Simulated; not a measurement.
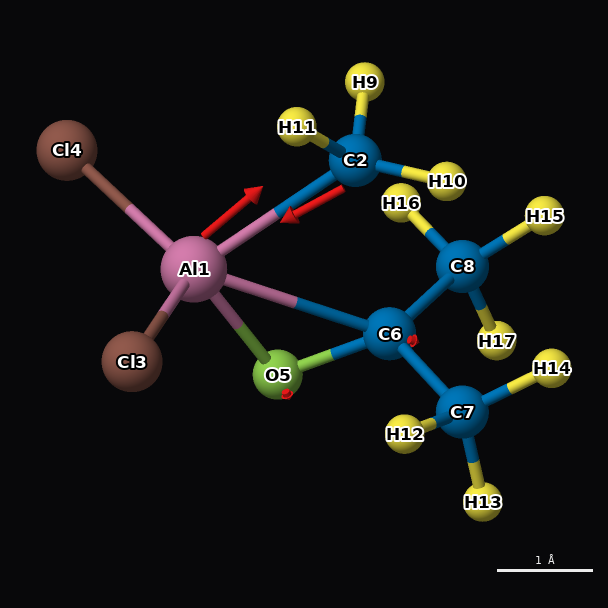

Arrows show the forces on the atoms, 2 Å of arrow for 1 eV/Å; forces under a tenth of the largest aren't drawn. Level of theory: PBE0-D4/def2-SVP.

Q: On which atom is the force largest, and how large is it?

A: On Al1: 0.43 eV/Å.

Q: Along which bond is the force strongest?

A: Al1–C2, now 2.115 Å: the forces pull its atoms together, so a first step downhill shortens it.

Time and hardware: the PBE0-D4/def2-SVP run behind this (17 atoms in its input) took 89 s on one NVIDIA H100 GPU, with 4 threads of AMD EPYC 7R13. The host and GPU were shared, and the program was a development build.
